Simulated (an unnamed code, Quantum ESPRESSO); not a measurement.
# honeycomb BAs, 2 layers, AB stacking in an electric field, part 3 of 6

How does honeycomb BAs, 2 layers, AB stacking respond to a gate-like field without added charge?

Quantum ESPRESSO 7.5; plane-wave DFT, PBEsol, GBRV ultrasoft pseudopotentials; geometry and cross-check by the unnamed code with PAW datasets.

So far. Step 3 (Ground state: no field): The run needed 12 iterations to bring the estimated error under 1e-09 Ry; the largest force on any atom, held or free, is 0.03 eV/Å. Step 4 (Potential by pp.x): The vacuum is flat to 0.1 meV/Å, so its level is well defined. Inside the slab the curve depends on the local part of the pseudopotentials; only the vacuum level has a meaning of its own.

**5. Band structure: no field**

A bands run reads the converged density and follows the path given under K_POINTS.

The input, f0.bands.in:

```
&control
  prefix = 'f0.bands'
  outdir = './out'
  pseudo_dir = './pseudo'
  calculation = 'bands'
  tefield = .true.
  dipfield = .true.
/
&system
  ibrav = 0
  nat = 4
  ntyp = 2
  ecutwfc = 40
  ecutrho = 200
  occupations = 'smearing'
  smearing = 'fd'
  degauss = 0.004
  edir = 3
  emaxpos = 0.97
  eopreg = 0.04
  eamp = 0.0
  nbnd = 14
/
&electrons
  conv_thr = 1e-07
  mixing_beta = 0.4
  electron_maxstep = 120
  mixing_mode = 'local-TF'
/
ATOMIC_SPECIES
  As  74.9216  as_pbesol_v1.uspp.F.UPF
  B   10.8100  b_pbesol_v1.4.uspp.F.UPF
CELL_PARAMETERS angstrom
  3.37058436922509 -0.00000000000000 0.00000000000000
  -1.68529218461255 2.91901168934768 0.00000000000000
  0.00000000000000 0.00000000000000 20.30000000000000
ATOMIC_POSITIONS crystal
  As  0.666666666667 0.333333333333 0.411854300356
  B   0.333333333333 0.666666666667 0.409337096302
  As  0.000000000000 -0.000000000000 0.590598104831
  B   0.666666666667 0.333333333333 0.588210498510
K_POINTS crystal_b
4
  0.0000000000 0.0000000000 0.0000000000 14
  0.5000000000 0.0000000000 0.0000000000 14
  0.3333333333 0.3333333333 0.0000000000 14
  0.0000000000 0.0000000000 0.0000000000 1
```

The run is started by

```sh
$ cp -r out/f0.save out/f0.bands.save
$ cp out/f0.xml out/f0.bands.xml
$ OMP_NUM_THREADS=1 mpirun -n 4 pw.x -nk 4 -in f0.bands.in > f0.bands.out
```

What it wrote:

```text
[banner, memory and clock lines left out]
Program PWSCF v.7.5 starts

          URL

     Presently no symmetry can be used with electric field

     Atomic positions and unit cell read from directory:
     ./out/f0.bands.save/

     G-vector sticks info

     bravais-lattice index     =            0
     lattice parameter (alat)  =       6.3695  a.u.
     unit-cell volume          =    1347.8255 (a.u.)^3
     number of atoms/cell      =            4
     number of atomic types    =            2
     number of electrons       =        16.00
     number of Kohn-Sham states=           14
     kinetic-energy cutoff     =      40.0000  Ry
     charge density cutoff     =     200.0000  Ry
     Exchange-correlation= SLA  PW   PSX  PSC
                           (   1   4  10   8   0   0   0)

     celldm(1)=   6.369481  celldm(2)=   0.000000  celldm(3)=   0.000000
     celldm(4)=   0.000000  celldm(5)=   0.000000  celldm(6)=   0.000000

     crystal axes: (cart. coord. in units of alat)
               a(1) = (   1.000000  -0.000000   0.000000 )
               a(2) = (  -0.500000   0.866025   0.000000 )
               a(3) = (   0.000000   0.000000   6.022695 )

     reciprocal axes: (cart. coord. in units 2 pi/alat)
               b(1) = (  1.000000  0.577350 -0.000000 )
               b(2) = (  0.000000  1.154701 -0.000000 )
               b(3) = ( -0.000000 -0.000000  0.166039 )

     PseudoPot. # 1 for As read from file:
     ./pseudo/as_pbesol_v1.uspp.F.UPF
     Pseudo is Ultrasoft + core correction, Zval =  5.0
     Generated by new atomic code, or converted to UPF format
     Using radial grid of  875 points,  6 beta functions with:
                l(1) =   0
                l(2) =   0
                l(3) =   1
                l(4) =   1
                l(5) =   2
                l(6) =   2
     Q(r) pseudized with  8 coefficients,  rinner =    1.300   1.300   1.300
                                                       1.300   1.300

     PseudoPot. # 2 for B  read from file:
     ./pseudo/b_pbesol_v1.4.uspp.F.UPF
     Pseudo is Ultrasoft + core correction, Zval =  3.0
     Generated by new atomic code, or converted to UPF format
     Using radial grid of  781 points,  4 beta functions with:
                l(1) =   0
                l(2) =   0
                l(3) =   1
                l(4) =   1
     Q(r) pseudized with  8 coefficients,  rinner =    1.100   1.100   1.100

     atomic species   valence    mass     pseudopotential
     As                5.00    74.92160     As( 1.00)
     B                 3.00    10.81000     B ( 1.00)

     No symmetry found

   Cartesian axes

     site n.     atom                  positions (alat units)
         1        As     tau(   1) = (   0.5000000   0.2886751   2.4804726  )
         2        B      tau(   2) = (  -0.0000000   0.5773503   2.4653123  )
         3        As     tau(   3) = (   0.0000000   0.0000000   3.5569920  )
         4        B      tau(   4) = (   0.5000000   0.2886751   3.5426121  )

     number of k points=    43  Fermi-Dirac smearing, width (Ry)=  0.0040
                       cart. coord. in units 2pi/alat
        k(    1) = (   0.0000000   0.0000000   0.0000000), wk =   0.0465116
        k(    2) = (   0.0357143   0.0206197   0.0000000), wk =   0.0465116
        k(    3) = (   0.0714286   0.0412393   0.0000000), wk =   0.0465116
        k(    4) = (   0.1071429   0.0618590   0.0000000), wk =   0.0465116
        k(    5) = (   0.1428571   0.0824786   0.0000000), wk =   0.0465116
        k(    6) = (   0.1785714   0.1030983   0.0000000), wk =   0.0465116
        k(    7) = (   0.2142857   0.1237179   0.0000000), wk =   0.0465116
        k(    8) = (   0.2500000   0.1443376   0.0000000), wk =   0.0465116
        k(    9) = (   0.2857143   0.1649572   0.0000000), wk =   0.0465116
        k(   10) = (   0.3214286   0.1855769   0.0000000), wk =   0.0465116
        k(   11) = (   0.3571429   0.2061965   0.0000000), wk =   0.0465116
        k(   12) = (   0.3928571   0.2268162   0.0000000), wk =   0.0465116
        k(   13) = (   0.4285714   0.2474358   0.0000000), wk =   0.0465116
        k(   14) = (   0.4642857   0.2680555   0.0000000), wk =   0.0465116
        k(   15) = (   0.5000000   0.2886751   0.0000000), wk =   0.0465116
        k(   16) = (   0.4880952   0.3092948   0.0000000), wk =   0.0465116
        k(   17) = (   0.4761905   0.3299144   0.0000000), wk =   0.0465116
        k(   18) = (   0.4642857   0.3505341   0.0000000), wk =   0.0465116
        k(   19) = (   0.4523810   0.3711537   0.0000000), wk =   0.0465116
        k(   20) = (   0.4404762   0.3917734   0.0000000), wk =   0.0465116
        k(   21) = (   0.4285714   0.4123930   0.0000000), wk =   0.0465116
        k(   22) = (   0.4166667   0.4330127   0.0000000), wk =   0.0465116
        k(   23) = (   0.4047619   0.4536324   0.0000000), wk =   0.0465116
        k(   24) = (   0.3928571   0.4742520   0.0000000), wk =   0.0465116
        k(   25) = (   0.3809524   0.4948717   0.0000000), wk =   0.0465116
        k(   26) = (   0.3690476   0.5154913   0.0000000), wk =   0.0465116
        k(   27) = (   0.3571429   0.5361110   0.0000000), wk =   0.0465116
        k(   28) = (   0.3452381   0.5567306   0.0000000), wk =   0.0465116
        k(   29) = (   0.3333333   0.5773503   0.0000000), wk =   0.0465116
        k(   30) = (   0.3095238   0.5361110   0.0000000), wk =   0.0465116
        k(   31) = (   0.2857143   0.4948717   0.0000000), wk =   0.0465116
        k(   32) = (   0.2619048   0.4536324   0.0000000), wk =   0.0465116
        k(   33) = (   0.2380952   0.4123930   0.0000000), wk =   0.0465116
        k(   34) = (   0.2142857   0.3711537   0.0000000), wk =   0.0465116
        k(   35) = (   0.1904762   0.3299144   0.0000000), wk =   0.0465116
        k(   36) = (   0.1666667   0.2886751   0.0000000), wk =   0.0465116
        k(   37) = (   0.1428571   0.2474358   0.0000000), wk =   0.0465116
        k(   38) = (   0.1190476   0.2061965   0.0000000), wk =   0.0465116
        k(   39) = (   0.0952381   0.1649572   0.0000000), wk =   0.0465116
        k(   40) = (   0.0714286   0.1237179   0.0000000), wk =   0.0465116
        k(   41) = (   0.0476190   0.0824786   0.0000000), wk =   0.0465116
        k(   42) = (   0.0238095   0.0412393   0.0000000), wk =   0.0465116
        k(   43) = (   0.0000000   0.0000000   0.0000000), wk =   0.0465116

     Dense  grid:    64499 G-vectors     FFT dimensions: (  30,  30, 180)

     Smooth grid:    45989 G-vectors     FFT dimensions: (  25,  25, 160)

     The potential is recalculated from file :
     ./out/f0.bands.save/charge-density

     negative rho (up, down):  2.177E-04 0.000E+00

[...]
k = 0.0714 0.0412 0.0000 (  5785 PWs)   bands (ev):

   -15.3666 -15.0957  -6.0124  -4.5682  -3.4708  -3.3258  -3.1503  -3.0090
     2.4516   2.5477   2.7546   3.2034   3.5472   3.6586

          k = 0.1071 0.0619 0.0000 (  5797 PWs)   bands (ev):

   -15.2771 -15.0073  -5.9103  -4.4721  -3.9829  -3.8285  -3.3308  -3.1839
     2.4478   2.5766   2.7011   3.3056   3.8472   3.9443

          k = 0.1429 0.0825 0.0000 (  5807 PWs)   bands (ev):

   -15.1526 -14.8844  -5.7684  -4.5953  -4.4326  -4.3228  -3.5492  -3.3966
     2.2877   2.5237   2.7431   3.4502   4.0146   4.4156

          k = 0.1786 0.1031 0.0000 (  5817 PWs)   bands (ev):

   -14.9939 -14.7280  -5.5915  -5.2481  -5.0669  -4.1587  -3.7852  -3.6280
     2.0803   2.3400   2.9179   3.6260   4.1704   4.3267

          k = 0.2143 0.1237 0.0000 (  5817 PWs)   bands (ev):

   -14.8025 -14.5395  -5.9223  -5.7543  -5.3468  -4.0232  -3.9511  -3.8621
     1.8617   2.1385   3.1081   3.6266   3.9415   4.2732

          k = 0.2500 0.1443 0.0000 (  5801 PWs)   bands (ev):

   -14.5805 -14.3213  -6.5935  -6.4102  -5.0961  -4.2513  -4.0872  -3.7100
     1.6488   1.9374   2.9242   3.4813   3.7133   4.2055

          k = 0.2857 0.1650 0.0000 (  5775 PWs)   bands (ev):

   -14.3310 -14.0769  -7.2467  -7.0570  -4.8025  -4.4608  -4.2944  -3.4400
     1.4495   1.7396   2.3447   3.1047   3.8019   4.5062

          k = 0.3214 0.1856 0.0000 (  5765 PWs)   bands (ev):

   -14.0593 -13.8118  -7.8680  -7.6751  -4.6458  -4.4776  -4.4756  -3.1480
     1.2586   1.5044   1.8176   2.5356   4.1426   4.8570

          k = 0.3571 0.2062 0.0000 (  5757 PWs)   bands (ev):

   -13.7737 -13.5355  -8.4424  -8.2498  -4.8018  -4.6324  -4.1211  -2.8466
     0.9640   1.1964   1.5471   1.9761   4.5301   5.2453

          k = 0.3929 0.2268 0.0000 (  5749 PWs)   bands (ev):

   -13.4889 -13.2635  -8.9501  -8.7627  -4.9259  -4.7555  -3.7488  -2.5606
     0.5055   1.0271   1.4007   1.4693   4.9546   5.6634

          k = 0.4286 0.2474 0.0000 (  5767 PWs)   bands (ev):

   -13.2296 -13.0219  -9.3623  -9.1862  -5.0159  -4.8449  -3.3780  -2.3380
     0.1316   0.8049   1.0852   1.3338   5.4073   6.0961

          k = 0.4643 0.2681 0.0000 (  5768 PWs)   bands (ev):

   -13.0369 -12.8491  -9.6383  -9.4778  -5.0704  -4.8990  -3.0561  -2.2415
    -0.0431   0.4472   0.9746   1.2827   5.8679   6.4844

          k = 0.5000 0.2887 0.0000 (  5762 PWs)   bands (ev):

   -12.9632 -12.7856  -9.7364  -9.5845  -5.0887  -4.9171  -2.9072  -2.2430
    -0.0365   0.2429   0.9491   1.2660   6.1851   6.5295

          k = 0.4881 0.3093 0.0000 (  5756 PWs)   bands (ev):

   -12.9587 -12.7812  -9.7322  -9.5805  -5.1274  -4.9553  -2.9004  -2.2362
    -0.0354   0.2418   0.9987   1.3170   6.1874   6.5292

          k = 0.4762 0.3299 0.0000 (  5750 PWs)   bands (ev):

   -12.9452 -12.7679  -9.7196  -9.5684  -5.2394  -5.0654  -2.8798  -2.2159
    -0.0328   0.2360   1.1452   1.4662   6.1928   6.5243

          k = 0.4643 0.3505 0.0000 (  5754 PWs)   bands (ev):

   -12.9230 -12.7462  -9.6990  -9.5487  -5.4127  -5.2364  -2.8457  -2.1824
    -0.0299   0.2210   1.3806   1.7031   6.1939   6.4970

          k = 0.4524 0.3712 0.0000 (  5738 PWs)   bands (ev):

   -12.8924 -12.7163  -9.6709  -9.5219  -5.6323  -5.4538  -2.7980  -2.1361
    -0.0286   0.1943   1.6913   2.0137   6.1596   6.4211

          k = 0.4405 0.3918 0.0000 (  5732 PWs)   bands (ev):

   -12.8541 -12.6789  -9.6359  -9.4888  -5.8824  -5.7024  -2.7371  -2.0773
    -0.0316   0.1551   2.0613   2.3829   6.0188   6.3675

          k = 0.4286 0.4124 0.0000 (  5722 PWs)   bands (ev):

   -12.8088 -12.6348  -9.5954  -9.4506  -6.1488  -5.9686  -2.6632  -2.0066
    -0.0438   0.1051   2.4756   2.7963   5.8023   6.3376

          k = 0.4167 0.4330 0.0000 (  5716 PWs)   bands (ev):

   -12.7577 -12.5852  -9.5507  -9.4090  -6.4190  -6.2402  -2.5767  -1.9247
    -0.0767   0.0522   2.9201   3.2398   5.5808   6.1667

          k = 0.4048 0.4536 0.0000 (  5706 PWs)   bands (ev):

   -12.7023 -12.5318  -9.5042  -9.3664  -6.6816  -6.5063  -2.4782  -1.8330
    -0.1456   0.0089   3.3802   3.6980   5.3849   5.9414

          k = 0.3929 0.4743 0.0000 (  5704 PWs)   bands (ev):

   -12.6447 -12.4765  -9.4589  -9.3257  -6.9260  -6.7564  -2.3687  -1.7335
    -0.2494  -0.0273   3.8378   4.1490   5.2331   5.7260

          k = 0.3810 0.4949 0.0000 (  5716 PWs)   bands (ev):

   -12.5875 -12.4221  -9.4185  -9.2905  -7.1416  -6.9800  -2.2499  -1.6301
    -0.3762  -0.0662   4.2606   4.5532   5.1485   5.5528

          k = 0.3690 0.5155 0.0000 (  5736 PWs)   bands (ev):

   -12.5342 -12.3718  -9.3873  -9.2644  -7.3185  -7.1664  -2.1249  -1.5302
    -0.5135  -0.1119   4.5628   4.8660   5.1387   5.4937

          k = 0.3571 0.5361 0.0000 (  5744 PWs)   bands (ev):

   -12.4892 -12.3300  -9.3686  -9.2496  -7.4483  -7.3053  -2.0002  -1.4483
    -0.6423  -0.1625   4.6625   5.0914   5.1377   5.6087

          k = 0.3452 0.5567 0.0000 (  5746 PWs)   bands (ev):

   -12.4578 -12.3012  -9.3622  -9.2451  -7.5260  -7.3893  -1.8920  -1.4065
    -0.7323  -0.2087   4.6755   5.0416   5.3131   5.7272

          k = 0.3333 0.5774 0.0000 (  5736 PWs)   bands (ev):

   -12.4460 -12.2906  -9.3623  -9.2455  -7.5513  -7.4165  -1.8413  -1.4038
    -0.7603  -0.2305   4.6751   5.0208   5.3692   5.7662

          k = 0.3095 0.5361 0.0000 (  5738 PWs)   bands (ev):

   -12.5028 -12.3408  -9.3377  -9.2209  -7.4620  -7.3229  -2.0674  -1.3872
    -0.6849  -0.1006   4.6842   5.0911   5.2260   5.6686

          k = 0.2857 0.4949 0.0000 (  5728 PWs)   bands (ev):

   -12.6805 -12.4996  -9.2142  -9.0947  -7.2317  -7.0871  -2.5140  -1.5560
    -0.4001   0.2479   4.6594   4.9276   5.2309   5.5992

          k = 0.2619 0.4536 0.0000 (  5748 PWs)   bands (ev):

   -12.9570 -12.7535  -8.9606  -8.8342  -6.9082  -6.7607  -3.0044  -1.8895
     0.0459   0.7082   4.4467   4.6126   5.3331   5.7176

          k = 0.2381 0.4124 0.0000 (  5738 PWs)   bands (ev):

   -13.2893 -13.0669  -8.5870  -8.4529  -6.5219  -6.3735  -3.4913  -2.2774
     0.5733   1.2349   4.1142   4.2814   5.1579   5.4114

          k = 0.2143 0.3712 0.0000 (  5744 PWs)   bands (ev):

   -13.6401 -13.4037  -8.1153  -7.9757  -6.0922  -5.9443  -3.9548  -2.6734
     1.1528   1.8095   3.7758   3.9504   4.6619   5.1810

          k = 0.1905 0.3299 0.0000 (  5757 PWs)   bands (ev):

   -13.9844 -13.7378  -7.5657  -7.4229  -5.6340  -5.4873  -4.3837  -3.0548
     1.7657   2.4174   3.4691   3.6484   4.2052   4.8202

          k = 0.1667 0.2887 0.0000 (  5767 PWs)   bands (ev):

   -14.3064 -14.0523  -6.9543  -6.8105  -5.1624  -5.0177  -4.7689  -3.4081
     2.3777   3.0108   3.2397   3.4123   3.8017   4.4650

          k = 0.1429 0.2474 0.0000 (  5783 PWs)   bands (ev):

   -14.5964 -14.3368  -6.2952  -6.1535  -5.1154  -4.6878  -4.5450  -3.7247
     2.7920   3.0256   3.3036   3.4847   3.7226   4.1444

          k = 0.1190 0.2062 0.0000 (  5799 PWs)   bands (ev):

   -14.8484 -14.5846  -5.6039  -5.5097  -5.3608  -4.2377  -4.0952  -3.9978
     2.7468   2.9166   3.1156   3.7333   3.8996   3.9831

          k = 0.0952 0.1650 0.0000 (  5805 PWs)   bands (ev):

   -15.0583 -14.7914  -5.6616  -4.8999  -4.7513  -4.2281  -3.8227  -3.6851
     2.6580   2.7958   2.9093   3.5575   3.7761   3.9214

          k = 0.0714 0.1237 0.0000 (  5781 PWs)   bands (ev):

   -15.2236 -14.9545  -5.8492  -4.4170  -4.2109  -4.0680  -3.4736  -3.3372
     2.5886   2.6580   2.8260   3.3683   3.6037   3.7682

          k = 0.0476 0.0825 0.0000 (  5775 PWs)   bands (ev):

   -15.3427 -15.0721  -5.9851  -4.5423  -3.6030  -3.4642  -3.2073  -3.0726
     2.4832   2.5876   2.7895   3.2314   3.4685   3.6342

          k = 0.0238 0.0412 0.0000 (  5767 PWs)   bands (ev):

   -15.4145 -15.1430  -6.0671  -4.6202  -3.1562  -3.0483  -3.0142  -2.9075
     2.3961   2.5072   2.7255   3.1502   3.3754   3.4617

          k = 0.0000 0.0000 0.0000 (  5705 PWs)   bands (ev):

   -15.4385 -15.1667  -6.0945  -4.6463  -2.9867  -2.9867  -2.8519  -2.8519
     2.3578   2.4527   2.6719   3.1226   3.3401   3.3401

     XML data file, pseudopotentials, collected wavefunctions

[key lines of the parts left out:]
Dipole field         -0.0001 Ry au,
```

Read from the output:

| Quantity | Value |
| --- | --- |
| valence top, on the run's zero | -1.387 eV |
| conduction bottom, on the run's zero | -0.7603 eV |
| gap by band count | 0.6269 eV |

Band numbers count within the set of bands kept for display. The electronic bands at the labelled points (eV, zero at the highest filled level of the SCF mesh; v1 is the highest filled band, c1 the lowest empty one):

```
point     v4     v3     v2     v1    c1    c2    c3    c4
    Γ  -1.58  -1.58  -1.45  -1.45  3.76  3.86  4.08  4.53
    M  -3.68  -3.51  -1.50  -0.84  1.37  1.65  2.35  2.67
    K  -6.15  -6.01  -0.44   0.00  0.64  1.17  6.08  6.42
    Γ  -1.58  -1.58  -1.45  -1.45  3.76  3.86  4.08  4.53
```

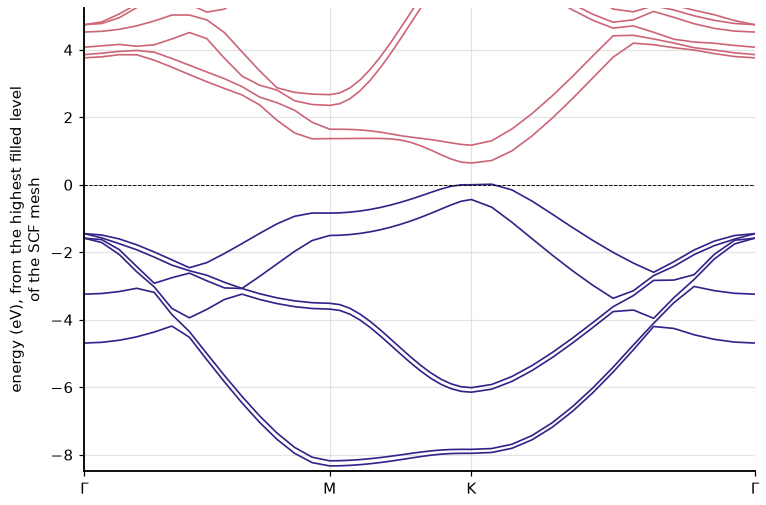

Electronic bands along the path; lines of filled and empty bands in two colours.

Along this path the valence top lies near K and the conduction bottom at K.

**6. Ground state: field 0.1 V/Å**

eamp is the field in Hartree atomic units (1 a.u. = 51.42 V/Å). With dipfield on, it is the field in the vacuum beside an isolated sheet. The run starts from the density of the one before.

The input, f1.in:

```
&control
  prefix = 'f1'
  outdir = './out'
  pseudo_dir = './pseudo'
  calculation = 'scf'
  tprnfor = .true.
  tefield = .true.
  dipfield = .true.
/
&system
  ibrav = 0
  nat = 4
  ntyp = 2
  ecutwfc = 40
  ecutrho = 200
  occupations = 'smearing'
  smearing = 'fd'
  degauss = 0.004
  edir = 3
  emaxpos = 0.97
  eopreg = 0.04
  eamp = 0.00194469
/
&electrons
  conv_thr = 1e-09
  mixing_beta = 0.4
  electron_maxstep = 120
  mixing_mode = 'plain'
  startingpot = 'file'
/
ATOMIC_SPECIES
  As  74.9216  as_pbesol_v1.uspp.F.UPF
  B   10.8100  b_pbesol_v1.4.uspp.F.UPF
CELL_PARAMETERS angstrom
  3.37058436922509 -0.00000000000000 0.00000000000000
  -1.68529218461255 2.91901168934768 0.00000000000000
  0.00000000000000 0.00000000000000 20.30000000000000
ATOMIC_POSITIONS crystal
  As  0.666666666667 0.333333333333 0.411854300356
  B   0.333333333333 0.666666666667 0.409337096302
  As  0.000000000000 -0.000000000000 0.590598104831
  B   0.666666666667 0.333333333333 0.588210498510
K_POINTS automatic
  12 12 1 0 0 0
```

The run is started by

```sh
$ cp -r out/f0.save out/f1.save
$ OMP_NUM_THREADS=1 mpirun -n 4 pw.x -nk 4 -in f1.in > f1.out
```

What it wrote:

```text
[banner, memory and clock lines left out]
Program PWSCF v.7.5 starts
[...]
number of electrons       =        16.00
     number of Kohn-Sham states=           12
     kinetic-energy cutoff     =      40.0000  Ry
     charge density cutoff     =     200.0000  Ry
[...]
number of k points=    74  Fermi-Dirac smearing, width (Ry)=  0.0040
[...]
Dense  grid:    64499 G-vectors     FFT dimensions: (  30,  30, 180)
[...]
The initial density is read from file :
[...]
negative rho (up, down):  2.177E-04 0.000E+00
[...]
Starting wfcs are   16 randomized atomic wfcs
[...]
negative rho (up, down):  2.175E-04 0.000E+00
[...]
estimated scf accuracy    <       0.00325473 Ry
[...]
negative rho (up, down):  2.176E-04 0.000E+00
[...]
estimated scf accuracy    <       0.00577817 Ry
[...]
negative rho (up, down):  2.176E-04 0.000E+00
[...]
estimated scf accuracy    <       0.00000826 Ry
[...]
negative rho (up, down):  2.176E-04 0.000E+00
[...]
estimated scf accuracy    <       0.00000259 Ry
[...]
negative rho (up, down):  2.176E-04 0.000E+00
[...]
estimated scf accuracy    <       0.00000043 Ry
[...]
negative rho (up, down):  2.176E-04 0.000E+00
[...]
estimated scf accuracy    <       0.00000001 Ry
[...]
negative rho (up, down):  2.176E-04 0.000E+00
[...]
estimated scf accuracy    <          3.8E-09 Ry
[...]
negative rho (up, down):  2.176E-04 0.000E+00
[...]
estimated scf accuracy    <          1.9E-09 Ry
[...]
negative rho (up, down):  2.176E-04 0.000E+00
[...]
Computed dipole along edir(3) :
        Dipole                0.0501 Ry au,          0.1273 Debye
        Dipole field          0.0005 Ry au,
        E field amplitude [Ha a.u.]:  1.9447E-03
        Potential amp.        0.1089 Ry
        Total length         36.8270 bohr
[...]
the Fermi energy is    -1.0630 ev
!    total energy              =     -92.54756409 Ry
     estimated scf accuracy    <          2.2E-10 Ry
     smearing contrib. (-TS)   =      -0.00000739 Ry
     internal energy E=F+TS    =     -92.54755669 Ry
[...]
one-electron contribution =    -263.64722903 Ry
     hartree contribution      =     135.19332708 Ry
     xc contribution           =     -68.33277639 Ry
     ewald contribution        =     104.23929300 Ry
     electric field correction =      -0.00017135 Ry
     convergence has been achieved in   9 iterations
     negative rho (up, down):  2.176E-04 0.000E+00
[...]
Total force =     0.001435     Total SCF correction =     0.000041
[...]
```

Read from the output:

```
free energy                          : -1259.1738 eV
energy at zero smearing              : -1259.1737 eV
Fermi energy                         : -1.063 eV
dipole along the normal              : 0.02650 e·Å
valence top, on the run's zero       : -1.361 eV
conduction bottom, on the run's zero : -0.7742 eV
gap by band count                    : 0.5863 eV
```

The dipole goes from -0.0058 to 0.0265 e Å, 0.3229 e Å per V/Å.

(Part 3 of 6 ends here.)

[Logs are printed without paths, hosts, clocks, repeated set-up lines and the standing remarks that a program may print on its own settings, such as how far it seeks lower states.]

[Hosts, paths, dates, database ids (printed as entryN), source tags and the programs' standing remarks are cut or masked in the printed files.]

[Maps of the electrostatic potential energy from the unnamed code leave out the sawtooth potential of an applied field or a dipole correction, so their vacuum need not be flat; planar profiles and work functions include it.]
